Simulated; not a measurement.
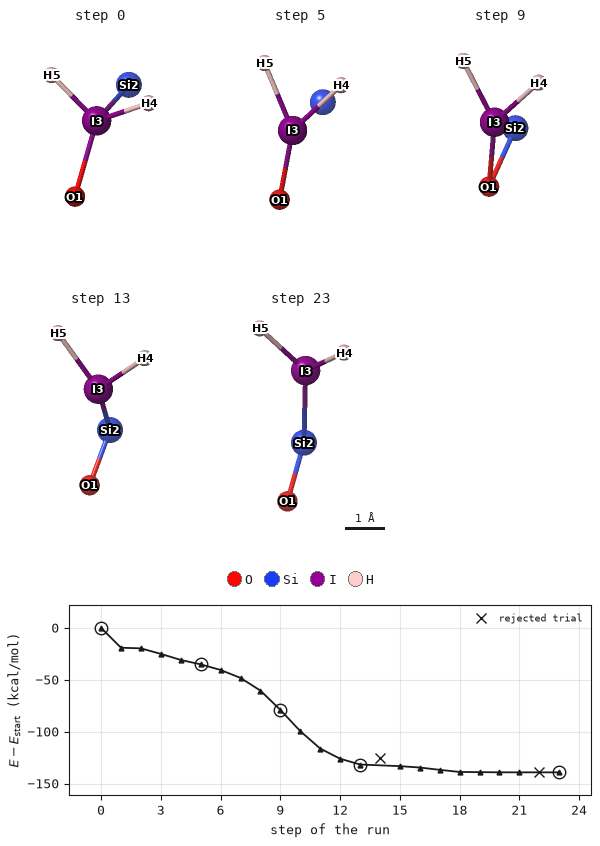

Frames of a relaxation of SiH₂OI (charge −1), marked on the history of the run. Style: ball-and-stick. Shown from a free direction.

All numbers below come from an electronic-structure code, RKS PBE-D4/def2-SVPD. Set-up: force threshold 0.03 eV/Å; at most 250 steps.

What happens along the run?

After 21 accepted moves (23 points after the start) the energy has fallen by 139.2 kcal/mol. The largest force component goes from 3 to 0.022 eV/Å. The line search rejected the trial steps at points 14, 22 of the run, counted from 0. The largest moves after the best rigid fit, 2.08 Å, are those of O1 and Si2. By element the largest moves are Si 2.08 Å, O 2.07 Å, H 1.15 Å, I 0.90 Å. Near-neighbour distances that change, for instance: O1–Si2 3.944 → 1.586 Å, O1–I3 2.050 → 4.005 Å, I3–H4 1.700 → 1.932 Å, Si2–I3 2.620 → 2.742 Å. New bonds form, among them: O1–Si2 (3.94 → 1.59 Å). Bonds break, among them: O1–I3 (2.05 → 4.00 Å). Among the angles between lasting bonds that change: Si2–I3–H4 97.0° → 140.6°, H4–I3–H5 105.8° → 74.8°. Cost: 47 s on 2 threads of Arm Neoverse V2, on a shared host. From step 0 to 5: O1 moves most (0.59 Å), energy −35.2 kcal/mol. From step 5 to 9: Si2 moves most (0.78 Å), energy −43.8 kcal/mol. From step 9 to 13: O1 moves most (0.71 Å), energy −52.6 kcal/mol. From step 13 to 23: O and I atoms move most (0.53 Å), energy −7.55 kcal/mol.
